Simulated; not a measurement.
**Geometry relaxation, with input and output: SiH3O2**

System: SiH3O2, multiplicity 2.
Method: wB97X-V/def2-SVP, UKS.

Figures and captions count atoms from 1; the log counts them from 0 in places.

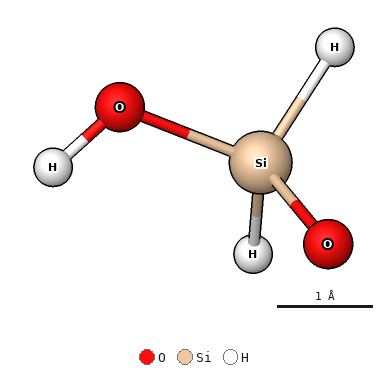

Fig. 1: The input geometry (ball-and-stick view, seen at a tilt).

**Input**
```yaml
crystal:
  periodic: [false, false, false]
  atoms:
    - {symbol: O, position_ang: [-1.385150, -0.243860, -0.354380]}
    - {symbol: Si, position_ang: [0.051410, 0.422210, 0.079240]}
    - {symbol: O, position_ang: [1.274030, -0.668570, 0.183160]}
    - {symbol: H, position_ang: [-1.456660, -0.615580, -1.234790]}
    - {symbol: H, position_ang: [0.526670, 1.393040, -0.933360]}
    - {symbol: H, position_ang: [-0.229300, 1.048860, 1.391580]}
basis:
  gaussian:
    orbitals: def2-SVP
magnetization:
  spin_polarized: true
  initial_magnetization: 1
hamiltonian:
  xc: {name: wB97X-V}
relax: {}
```

Hardware: 1 thread of Intel Xeon (Granite Rapids), 96 GiB of memory available, shared host.

Launch command:
```bash
dft run job.yaml --threads 1 --pin off --max-ram 3480MiB --events-out events.jsonl --progress --plain --runs-dir runs
```

**The program's output**
```
The last accepted step is kept in runs//last_step.txt (removed where the run ends without a failure and the disk answers)
Functional definition: wB97X-V
  name "wB97X-V"
  parameter omega = 0.3/bohr
  parameter cx = 0.167
  parameter cx1 = 0.603
  parameter cx2 = 1.194
  parameter css0 = 0.556
  parameter css1 = -0.257
  parameter cos0 = 1.219
  parameter cos1 = -1.850
  parameter b = 6.0
  parameter c = 0.01
  exchange = spin_sum(e_x_unif_sr(omega)*poly(b97_u_x, 1 - cx, cx1, cx2)) + cx*exact_x_sr(omega) + exact_x_lr(omega)
  correlation = spin_sum(e_c_pw_same_spin*poly(b97_u_same, css0, css1))
      + integral(e_c_pw_opposite_spin*poly(b97_u_opposite, cos0, cos1)) + vv10(b, c)
612 factors; integrals over basis functions are off by at most 5.1e-4 eV
210 factors; integrals over basis functions are off by at most 5.0e-7 eV
mean field evaluation 1: about -12003.2004 eV, gradient 4.3e1 eV
mean field evaluation 2: about -11998.2970 eV, gradient 5.8e1 eV
mean field evaluation 4: about -12011.3720 eV, gradient 5.0e0 eV
mean field evaluation 8: about -12011.6299 eV, gradient 1.8e-1 eV
mean field evaluation 16: about -12011.6338 eV, gradient 2.9e-2 eV
mean field evaluation 32: about -12011.6342 eV, gradient 4.5e-6 eV
mean field -12011.63423007 eV, -441.4194161770 hartree, gradient 4.5e-6 eV, S^2 0.753511; 2 other end points of the search recorded, 0 dependent functions left out
the calculation of the forces begins
reference -12011.63422878 eV, -441.4194161296 hartree; 17, 16 occupied and 44, 45 virtual orbitals, 612 factors
relax step   1: F+E_penalty+E_count = -12011.63423007 eV  Δ(F+E_penalty+E_count) = +0.000e0 eV  max|allowed force component| = 1.050e0 eV/Å  Δτ_max = 0.0000 Å  (81 SCF iters, accepted)
these checks for a lower state are left out or cut short: starts, cluster_reference, orbital_swaps, neighbouring_geometries, increment
612 factors; integrals over basis functions are off by at most 5.2e-4 eV
210 factors; integrals over basis functions are off by at most 5.1e-7 eV
mean field -12011.67041524 eV, -441.4207459575 hartree, gradient 4.3e-6 eV, S^2 0.753465; 0 other end points of the search recorded, 0 dependent functions left out
the calculation of the forces begins
reference -12011.67041395 eV, -441.4207459101 hartree; 17, 16 occupied and 44, 45 virtual orbitals, 612 factors
relax step   2: F+E_penalty+E_count = -12011.67041524 eV  Δ(F+E_penalty+E_count) = -3.619e-2 eV  max|allowed force component| = 5.587e-1 eV/Å  Δτ_max = 0.0263 Å  (48 SCF iters, accepted)
these checks for a lower state are left out or cut short: starts, cluster_reference, orbital_swaps, neighbouring_geometries, increment
612 factors; integrals over basis functions are off by at most 5.3e-4 eV
210 factors; integrals over basis functions are off by at most 5.1e-7 eV
mean field -12011.68039740 eV, -441.4211127952 hartree, gradient 1.0e-5 eV, S^2 0.753382; 0 other end points of the search recorded, 0 dependent functions left out
the calculation of the forces begins
reference -12011.68039611 eV, -441.4211127477 hartree; 17, 16 occupied and 44, 45 virtual orbitals, 612 factors
relax step   3: F+E_penalty+E_count = -12011.68039740 eV  Δ(F+E_penalty+E_count) = -9.982e-3 eV  max|allowed force component| = 3.766e-2 eV/Å  Δτ_max = 0.0250 Å  (45 SCF iters, accepted)
these checks for a lower state are left out or cut short: starts, cluster_reference, orbital_swaps, neighbouring_geometries, increment
612 factors; integrals over basis functions are off by at most 5.3e-4 eV
210 factors; integrals over basis functions are off by at most 5.2e-7 eV
mean field evaluation 64: about -12011.6806 eV, gradient 2.5e-5 eV
mean field -12011.68059003 eV, -441.4211198740 hartree, gradient 5.0e-6 eV, S^2 0.753374; 0 other end points of the search recorded, 0 dependent functions left out
the calculation of the forces begins
reference -12011.68058874 eV, -441.4211198265 hartree; 17, 16 occupied and 44, 45 virtual orbitals, 612 factors
relax step   4: F+E_penalty+E_count = -12011.68059003 eV  Δ(F+E_penalty+E_count) = -1.926e-4 eV  max|allowed force component| = 1.035e-2 eV/Å  Δτ_max = 0.0045 Å  (43 SCF iters, accepted)
these checks for a lower state are left out or cut short: starts, cluster_reference, orbital_swaps, neighbouring_geometries, increment
612 factors; integrals over basis functions are off by at most 5.3e-4 eV
210 factors; integrals over basis functions are off by at most 5.2e-7 eV
mean field -12011.68067778 eV, -441.4211230990 hartree, gradient 4.8e-6 eV, S^2 0.753370; 0 other end points of the search recorded, 0 dependent functions left out
the calculation of the forces begins
reference -12011.68067649 eV, -441.4211230515 hartree; 17, 16 occupied and 44, 45 virtual orbitals, 612 factors
relax step   5: F+E_penalty+E_count = -12011.68067778 eV  Δ(F+E_penalty+E_count) = -8.776e-5 eV  max|allowed force component| = 1.220e-2 eV/Å  Δτ_max = 0.0066 Å  (44 SCF iters, accepted)
these checks for a lower state are left out or cut short: starts, cluster_reference, orbital_swaps, neighbouring_geometries, increment
612 factors; integrals over basis functions are off by at most 5.3e-4 eV
210 factors; integrals over basis functions are off by at most 5.2e-7 eV
mean field -12011.68073707 eV, -441.4211252777 hartree, gradient 5.0e-6 eV, S^2 0.753374; 0 other end points of the search recorded, 0 dependent functions left out
the calculation of the forces begins
reference -12011.68073578 eV, -441.4211252302 hartree; 17, 16 occupied and 44, 45 virtual orbitals, 612 factors
relax step   6: F+E_penalty+E_count = -12011.68073707 eV  Δ(F+E_penalty+E_count) = -5.929e-5 eV  max|allowed force component| = 7.354e-3 eV/Å  Δτ_max = 0.0090 Å  (44 SCF iters, accepted)
612 factors; integrals over basis functions are off by at most 5.3e-4 eV
210 factors; integrals over basis functions are off by at most 5.2e-7 eV
mean field evaluation 96: about -12011.6781 eV, gradient 7.6e-2 eV
```

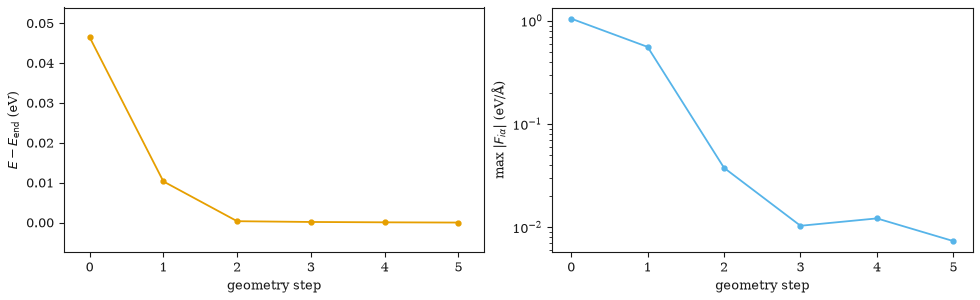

Fig. 2: Progress of the relaxation, step by step (the first geometry is step 0 here and step 1 in the log).

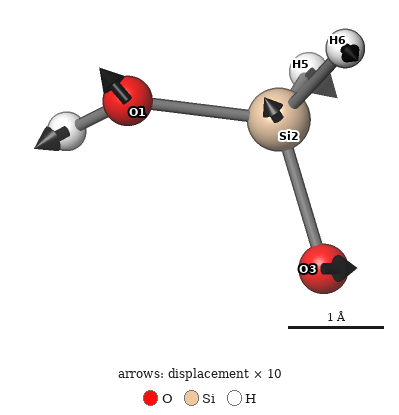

Fig. 3: The starting structure with the displacements as black arrows, magnified 10 times (ball-and-stick view, seen at a tilt). The two geometries are laid on each other by the best rigid fit. The atom that moves furthest after the best rigid fit is O1 (0.047 Å). By element the largest moves are O 0.047 Å, H 0.043 Å, Si 0.030 Å. Distances before and after: Si2–O3 1.642 → 1.680 Å, Si2–H5 1.481 → 1.494 Å, O1–Si2 1.642 → 1.653 Å, O1–H4 0.958 → 0.964 Å. Among the angles that change: O3–Si2–H5 103.9° → 99.7°, O1–Si2–O3 113.5° → 115.5°. The energy falls by 0.047 eV in 5 geometry steps. The largest force component goes from 1 to 0.0074 eV/Å. (Atoms are counted from 1 in the order of the input.)

```
mean field -12011.68073707 eV, -441.4211252777 hartree, gradient 5.0e-6 eV, S^2 0.753374; 3 other end points of the search recorded, 0 dependent functions left out
the calculation of the forces begins
reference -12011.68073578 eV, -441.4211252302 hartree; 17, 16 occupied and 44, 45 virtual orbitals, 612 factors
Total energy: -12011.68073578 eV, -441.4211252302 hartree
Atom 0 at    -1.423396    -0.225708    -0.374497 Å, force     0.004739    -0.004237    -0.004268 eV/Å
Atom 1 at     0.023240     0.432012     0.082147 Å, force    -0.000121    -0.003576     0.005256 eV/Å
Atom 2 at     1.309899    -0.643808     0.178626 Å, force    -0.007354     0.003827    -0.003713 eV/Å
Atom 3 at    -1.479020    -0.652335    -1.236706 Å, force    -0.000696     0.001734     0.004812 eV/Å
Atom 4 at     0.568333     1.386900    -0.929747 Å, force     0.004418     0.001606    -0.003067 eV/Å
Atom 5 at    -0.218056     1.039038     1.411627 Å, force    -0.000987     0.000645     0.000980 eV/Å
Dipole moment:    -0.169008     0.112153    -0.269661 e Å
```

**Trajectory as extended XYZ (Å, eV, eV/Å), 6 frames, from step=1 to step=6**
```
6
Properties=species:S:1:pos:R:3:forces:R:3 step=1 energy=-12011.63423
O    -1.3852   -0.2439   -0.3544   -0.4436  -0.0412   0.0147
Si    0.0514    0.4222    0.0792   -0.9663   0.6984   0.2054
O     1.2740   -0.6686    0.1832    1.0495  -0.6106   0.0836
H    -1.4567   -0.6156   -1.2348   -0.0657  -0.1438  -0.2323
H     0.5267    1.3930   -0.9334    0.2656   0.0994  -0.1616
H    -0.2293    1.0489    1.3916    0.1605  -0.0022   0.0902
6
Properties=species:S:1:pos:R:3:forces:R:3 step=2 energy=-12011.67042
O    -1.4065   -0.2485   -0.3646   -0.1734   0.0253  -0.0106
Si    0.0311    0.4247    0.0830   -0.4567   0.3944   0.0613
O     1.2908   -0.6485    0.1851    0.5587  -0.3421   0.0399
H    -1.4726   -0.6281   -1.2463   -0.0162  -0.0464  -0.0441
H     0.5504    1.3872   -0.9322    0.0684   0.0026  -0.0407
H    -0.2121    1.0492    1.4064    0.0191  -0.0338  -0.0058
6
Properties=species:S:1:pos:R:3:forces:R:3 step=3 energy=-12011.68040
O    -1.4201   -0.2390   -0.3687   -0.0114   0.0086  -0.0280
Si    0.0228    0.4286    0.0839    0.0015   0.0377  -0.0061
O     1.3139   -0.6387    0.1856    0.0333  -0.0263   0.0000
H    -1.4831   -0.6347   -1.2453   -0.0003  -0.0034   0.0238
H     0.5645    1.3797   -0.9362   -0.0167  -0.0129   0.0194
H    -0.2169    1.0402    1.4121   -0.0065  -0.0037  -0.0092
6
Properties=species:S:1:pos:R:3:forces:R:3 step=4 energy=-12011.68059
O    -1.4210   -0.2349   -0.3702    0.0047   0.0061  -0.0103
Si    0.0238    0.4291    0.0833    0.0024   0.0024   0.0009
O     1.3147   -0.6410    0.1845   -0.0055   0.0026  -0.0033
H    -1.4825   -0.6385   -1.2430   -0.0014  -0.0067   0.0084
H     0.5641    1.3814   -0.9343   -0.0004  -0.0022   0.0038
H    -0.2180    1.0399    1.4111    0.0002  -0.0023   0.0006
6
Properties=species:S:1:pos:R:3:forces:R:3 step=5 energy=-12011.68068
O    -1.4221   -0.2305   -0.3721    0.0077   0.0027  -0.0039
Si    0.0237    0.4307    0.0827    0.0005  -0.0122   0.0052
O     1.3130   -0.6421    0.1824   -0.0121   0.0075  -0.0044
H    -1.4810   -0.6443   -1.2402   -0.0015  -0.0044   0.0033
H     0.5656    1.3834   -0.9328    0.0046   0.0045  -0.0018
H    -0.2182    1.0389    1.4115    0.0009   0.0018   0.0017
6
Properties=species:S:1:pos:R:3:forces:R:3 step=6 energy=-12011.68074
O    -1.4234   -0.2257   -0.3745    0.0047  -0.0042  -0.0043
Si    0.0232    0.4320    0.0821   -0.0001  -0.0036   0.0053
O     1.3099   -0.6438    0.1786   -0.0074   0.0038  -0.0037
H    -1.4790   -0.6523   -1.2367   -0.0007   0.0017   0.0048
H     0.5683    1.3869   -0.9297    0.0044   0.0016  -0.0031
H    -0.2181    1.0390    1.4116   -0.0010   0.0006   0.0010
```

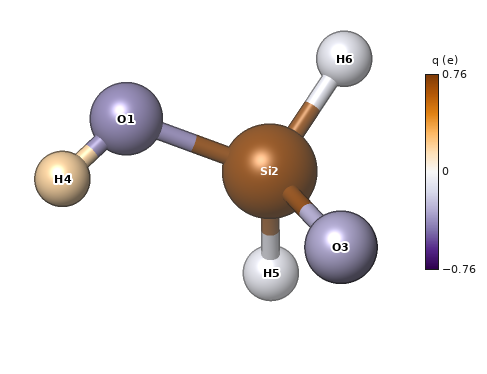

Fig. 4: Mulliken charges, as the colour of each atom (ball-and-stick view, seen at a tilt; atoms are numbered from 1 in the order of the input). By element: O −0.40 to −0.31, Si +0.72 and H −0.11 to +0.20 e.

**Results in brief**

| quantity | value |
| --- | --- |
| outcome | converged |
| total energy | −441.421125 hartree |
| basis functions | 61 |
| largest force | 0.009 eV/Å |
| ⟨S²⟩ | 0.753 |
| SCF solution under orbital rotations | stable |
| dipole moment | 1.62 D |
| wall time | 35 s |
| peak memory | 0.24 GiB |
